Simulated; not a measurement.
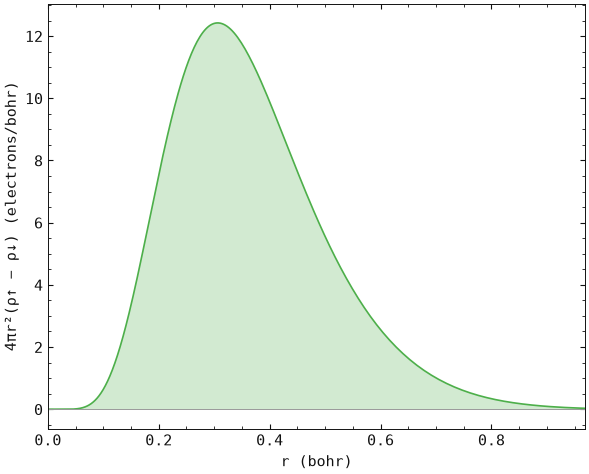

System: the Po²⁴⁺ ion, configuration [Xe] 4f4 6s2 (high spin). Method: scalar-relativistic Kohn-Sham, PBEsol, spin-polarised, spherical densities, point nucleus; computed with the in-house radial solver.

```
Z 84
configuration [Xe] 4f4 6s2 5d0 6p0 7s0
relativity scalar-relativistic
functional pbe_sol,pbe_sol
spin polarised
nucleus point
c 137.035999084
```

The plot shows the radial spin density.

> What does the plot show?

The curve integrates to 4 unpaired electrons, held by 4f (+4). Its largest value, 12.4 electrons/bohr, lies near r = 0.30 bohr. Regions of the opposite sign hold 0.0058 electrons in all, from the polarisation of filled shells.

Cost: the run behind this took 0.25 s of wall time on one thread (processor not recorded).
